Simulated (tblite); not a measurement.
Run report: CAl2F7, geometry relaxation

System: CAl2F7, multiplicity 2.
Method: GFN2-xTB geometry optimisation, gas phase (tblite 0.8.0).

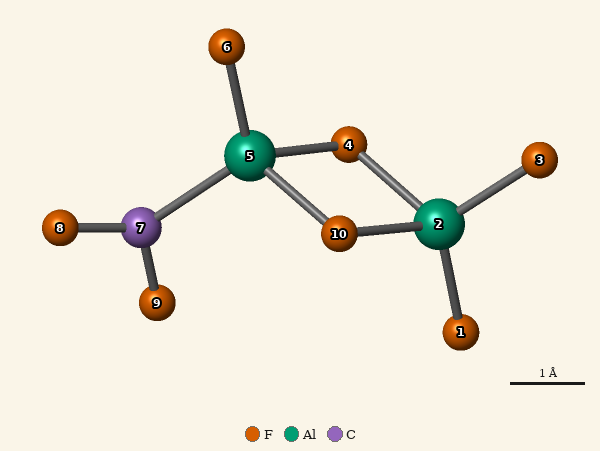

The input geometry (ball-and-stick view, seen at a tilt; atoms are numbered from 1 in the order of the input). Sticks mark near contacts.

Key numbers

| quantity | value |
| --- | --- |
| outcome | converged |
| total energy | −1028.1412 eV |
| hardware | 1 CPU thread, shared host |
| wall time | 0.9 s |
| peak memory | 0.17 GiB |

Input
```
{"job": {"kind": "relax", "xc": "GFN2-xTB", "basis": "xTB"}, "charge": 0, "multiplicity": 2}
F     -1.830175    -2.610034    -1.315336
Al    -1.737274    -1.831024     0.253730
F     -2.824755    -2.374571     1.520510
F     -0.008528    -1.595961     0.837998
Al     0.105820     0.194268     0.720481
F      0.212735     0.993202     2.297594
C      1.277808     0.778520    -0.684565
F      1.592325     2.038381    -0.735064
F      1.260041     0.167622    -1.794464
F     -1.612962    -0.028351     0.158196
```

The first line tells a small driver script what to run in tblite; the rest is the geometry in Å.

Run as:
```bash
OMP_NUM_THREADS=1 python <driver script> task.json out
```

Log
```
step      E/eV     max force
  0   -1027.14894    3.593
  1   -1027.72910    2.042
  2   -1027.92564    1.220
  3   -1027.96911    0.443
  4   -1028.00487    0.520
  5   -1028.02097    0.405
  6   -1028.03463    0.308
  7   -1028.04450    0.347
  8   -1028.06240    0.515
  9   -1028.08055    0.570
 10   -1028.09884    0.422
 11   -1028.10899    0.266
 12   -1028.11405    0.219
 13   -1028.11894    0.242
 14   -1028.12235    0.184
 15   -1028.12373    0.090
 16   -1028.12429    0.079
 17   -1028.12483    0.086
 18   -1028.12568    0.127
 19   -1028.12661    0.128
 20   -1028.12723    0.074
 21   -1028.12754    0.045
 22   -1028.12778    0.047
 23   -1028.12811    0.074
 24   -1028.12856    0.099
 25   -1028.12911    0.098
 26   -1028.12974    0.073
 27   -1028.13045    0.096
 28   -1028.13106    0.070
 29   -1028.13139    0.046
 30   -1028.13159    0.042
 31   -1028.13184    0.071
 32   -1028.13225    0.104
 33   -1028.13297    0.122
 34   -1028.13396    0.110
 35   -1028.13499    0.119
 36   -1028.13576    0.077
 37   -1028.13616    0.044
 38   -1028.13643    0.053
 39   -1028.13666    0.043
 40   -1028.13685    0.043
 41   -1028.13703    0.038
 42   -1028.13727    0.053
 43   -1028.13751    0.048
 44   -1028.13771    0.038
 45   -1028.13785    0.041
 46   -1028.13799    0.040
 47   -1028.13813    0.030
 48   -1028.13821    0.020
 49   -1028.13826    0.017
 50   -1028.13830    0.017
 51   -1028.13836    0.028
 52   -1028.13848    0.032
 53   -1028.13868    0.050
 54   -1028.13897    0.058
 55   -1028.13922    0.058
 56   -1028.13938    0.031
 57   -1028.13949    0.034
 58   -1028.13962    0.049
 59   -1028.13982    0.047
 60   -1028.14009    0.063
 61   -1028.14032    0.036
 62   -1028.14050    0.058
 63   -1028.14062    0.036
 64   -1028.14086    0.047
 65   -1028.14097    0.043
 66   -1028.14104    0.026
 67   -1028.14110    0.023
 68   -1028.14114    0.010
 69   -1028.14116    0.010
 70   -1028.14116    0.007
```

Trajectory as extended XYZ (Å, eV, eV/Å), 10 of the 36 frames kept, from step=0 to step=70
```
10
Properties=species:S:1:pos:R:3:forces:R:3 step=0 energy=-1027.14894
F    -1.8302   -2.6100   -1.3153    0.3150   1.2590   2.1820
Al   -1.7373   -1.8310    0.2537   -1.5850  -1.8270  -0.3160
F    -2.8248   -2.3746    1.5205    1.6600   0.9090  -1.7160
F    -0.0085   -1.5960    0.8380   -0.4000  -0.0910  -0.2250
Al    0.1058    0.1943    0.7205    0.2360   1.4130   2.9730
F     0.2127    0.9932    2.2976   -0.2890  -1.2240  -2.2150
C     1.2778    0.7785   -0.6846   -0.9450  -0.5340   3.4050
F     1.5923    2.0384   -0.7351    0.7370   1.5170  -0.7000
F     1.2600    0.1676   -1.7945    0.4690  -0.9850  -3.4230
F    -1.6130   -0.0284    0.1582   -0.1970  -0.4360   0.0360
10
Properties=species:S:1:pos:R:3:forces:R:3 step=8 energy=-1028.06240
F    -1.7761   -2.5237   -1.2240    0.1230   0.1130   0.0120
Al   -1.7424   -1.8445    0.2505   -0.2540  -0.3100  -0.0800
F    -2.7191   -2.3049    1.4648    0.0890   0.0630   0.0550
F    -0.0647   -1.6132    0.8254    0.2350   0.0720   0.0940
Al    0.0668    0.1966    0.8166   -0.0760  -0.1580  -0.3860
F     0.1631    0.9310    2.2526   -0.0860   0.0420   0.2930
C     1.1752    0.7680   -0.6719   -0.0320   0.0550  -0.5110
F     1.6569    2.0107   -0.7763    0.0290  -0.1060   0.2090
F     1.3270    0.1942   -1.8742   -0.0280  -0.0540   0.2330
F    -1.6517   -0.0820    0.1955   -0.0010   0.2830   0.0810
10
Properties=species:S:1:pos:R:3:forces:R:3 step=16 energy=-1028.12429
F    -1.6897   -2.4536   -1.2431    0.0150   0.0540   0.0340
Al   -1.7392   -1.8435    0.2603    0.0060  -0.0040   0.0390
F    -2.6710   -2.2694    1.5185   -0.0070  -0.0530  -0.0030
F    -0.0496   -1.6020    0.8357    0.0220  -0.0190  -0.0150
Al    0.0380    0.1978    0.7764   -0.0130   0.0050  -0.0150
F     0.0864    0.8607    2.2593   -0.0050   0.0170   0.0380
C     1.0537    0.7869   -0.7661    0.0300  -0.0140  -0.0110
F     1.7179    1.9464   -0.7247    0.0190  -0.0190  -0.0060
F     1.3693    0.1667   -1.9022   -0.0230   0.0100  -0.0010
F    -1.6807   -0.0580    0.2450   -0.0440   0.0240  -0.0610
10
Properties=species:S:1:pos:R:3:forces:R:3 step=24 energy=-1028.12856
F    -1.6721   -2.4161   -1.2348   -0.0080   0.0020  -0.0210
Al   -1.7390   -1.8406    0.2799    0.0270  -0.0130   0.0020
F    -2.6689   -2.3034    1.5260    0.0120  -0.0110  -0.0090
F    -0.0445   -1.5925    0.8350   -0.0410  -0.0200   0.0170
Al    0.0223    0.2065    0.7680    0.0800   0.0570   0.0050
F     0.0711    0.8552    2.2597   -0.0180   0.0080  -0.0220
C     1.0588    0.7807   -0.7681    0.0020  -0.0130   0.0190
F     1.7419    1.9289   -0.7244    0.0270   0.0090   0.0040
F     1.3550    0.1661   -1.9118   -0.0280  -0.0090  -0.0100
F    -1.6895   -0.0527    0.2295   -0.0540  -0.0110   0.0140
10
Properties=species:S:1:pos:R:3:forces:R:3 step=32 energy=-1028.13225
F    -1.6610   -2.3778   -1.2450   -0.0020  -0.0130  -0.0220
Al   -1.7336   -1.8440    0.2849   -0.0010   0.0120   0.0010
F    -2.6495   -2.3518    1.5230   -0.0090  -0.0130  -0.0040
F    -0.0552   -1.5777    0.8593    0.0360  -0.0160  -0.0150
Al    0.0152    0.2224    0.7618    0.0240   0.0560   0.0260
F     0.0386    0.8725    2.2542    0.0040   0.0160  -0.0420
C     1.0801    0.7742   -0.7674   -0.0670  -0.0520   0.0600
F     1.7962    1.9019   -0.7296    0.0120  -0.0240  -0.0100
F     1.3128    0.1669   -1.9300   -0.0100   0.0230   0.0100
F    -1.7085   -0.0546    0.2478    0.0110   0.0110  -0.0040
10
Properties=species:S:1:pos:R:3:forces:R:3 step=38 energy=-1028.13643
F    -1.6568   -2.3419   -1.2627    0.0250   0.0040  -0.0010
Al   -1.7169   -1.8425    0.2801    0.0120  -0.0110  -0.0090
F    -2.6257   -2.4159    1.4952    0.0160   0.0170   0.0030
F    -0.0391   -1.5587    0.8666   -0.0290  -0.0030  -0.0050
Al    0.0071    0.2473    0.7778   -0.0460  -0.0260   0.0000
F     0.0040    0.9452    2.2465    0.0250   0.0100   0.0060
C     1.0838    0.7493   -0.7545    0.0180   0.0250  -0.0070
F     1.8638    1.8344   -0.7224   -0.0050  -0.0070   0.0130
F     1.2311    0.1695   -1.9440   -0.0260  -0.0200   0.0030
F    -1.7163   -0.0546    0.2766    0.0090   0.0110  -0.0030
10
Properties=species:S:1:pos:R:3:forces:R:3 step=46 energy=-1028.13799
F    -1.6372   -2.3342   -1.2753    0.0090   0.0010   0.0030
Al   -1.7091   -1.8461    0.2705   -0.0020  -0.0050  -0.0060
F    -2.6121   -2.4169    1.4912   -0.0050   0.0060  -0.0080
F    -0.0432   -1.5578    0.8677    0.0040   0.0290   0.0110
Al   -0.0078    0.2534    0.7840   -0.0040  -0.0200   0.0090
F     0.0164    0.9674    2.2441    0.0020  -0.0050   0.0200
C     1.0770    0.7437   -0.7451    0.0170   0.0190  -0.0230
F     1.8803    1.8118   -0.7159   -0.0170  -0.0340  -0.0130
F     1.1933    0.1644   -1.9392   -0.0040   0.0140   0.0090
F    -1.7225   -0.0536    0.2771   -0.0010  -0.0040  -0.0020
10
Properties=species:S:1:pos:R:3:forces:R:3 step=54 energy=-1028.13897
F    -1.5998   -2.3286   -1.2839    0.0080   0.0040   0.0210
Al   -1.6968   -1.8438    0.2619   -0.0160   0.0140   0.0050
F    -2.6107   -2.4172    1.4740   -0.0040   0.0030  -0.0240
F    -0.0457   -1.5422    0.8893    0.0100  -0.0290   0.0120
Al   -0.0144    0.2636    0.7972    0.0030  -0.0010  -0.0340
F     0.0220    0.9693    2.2612   -0.0010   0.0040   0.0050
C     1.0593    0.7389   -0.7475    0.0040  -0.0200  -0.0330
F     1.8983    1.7775   -0.7216    0.0130   0.0220  -0.0060
F     1.1474    0.1631   -1.9473   -0.0240   0.0160   0.0500
F    -1.7245   -0.0487    0.2759    0.0070  -0.0140   0.0030
10
Properties=species:S:1:pos:R:3:forces:R:3 step=62 energy=-1028.14050
F    -1.5180   -2.3155   -1.2867    0.0160   0.0080  -0.0100
Al   -1.6727   -1.8324    0.2540   -0.0100  -0.0300   0.0070
F    -2.6316   -2.4269    1.4182   -0.0220   0.0030   0.0140
F    -0.0459   -1.5306    0.9429   -0.0120   0.0020  -0.0200
Al   -0.0156    0.2772    0.8173    0.0130  -0.0060   0.0040
F     0.0276    0.9769    2.2832   -0.0030   0.0180   0.0170
C     1.0391    0.7361   -0.7441   -0.0230  -0.0250   0.0130
F     1.9404    1.7190   -0.7525    0.0350   0.0460  -0.0050
F     1.0280    0.1687   -1.9500   -0.0040  -0.0090  -0.0250
F    -1.7162   -0.0404    0.2767    0.0110  -0.0070   0.0040
10
Properties=species:S:1:pos:R:3:forces:R:3 step=70 energy=-1028.14116
F    -1.4945   -2.3183   -1.2845    0.0030  -0.0010   0.0000
Al   -1.6738   -1.8359    0.2542    0.0020   0.0000   0.0010
F    -2.6536   -2.4167    1.4088   -0.0020   0.0010  -0.0020
F    -0.0476   -1.5356    0.9476    0.0020   0.0020  -0.0020
Al   -0.0076    0.2735    0.8244   -0.0010  -0.0010  -0.0020
F     0.0338    0.9751    2.2905    0.0010  -0.0010  -0.0020
C     1.0362    0.7403   -0.7437    0.0010  -0.0070   0.0020
F     1.9398    1.7224   -0.7657   -0.0010   0.0030   0.0020
F     1.0087    0.1708   -1.9490    0.0000   0.0010  -0.0030
F    -1.7064   -0.0434    0.2764   -0.0050   0.0030   0.0050
```

Hardware: one thread of Arm Neoverse V2. The machine was shared with other jobs.
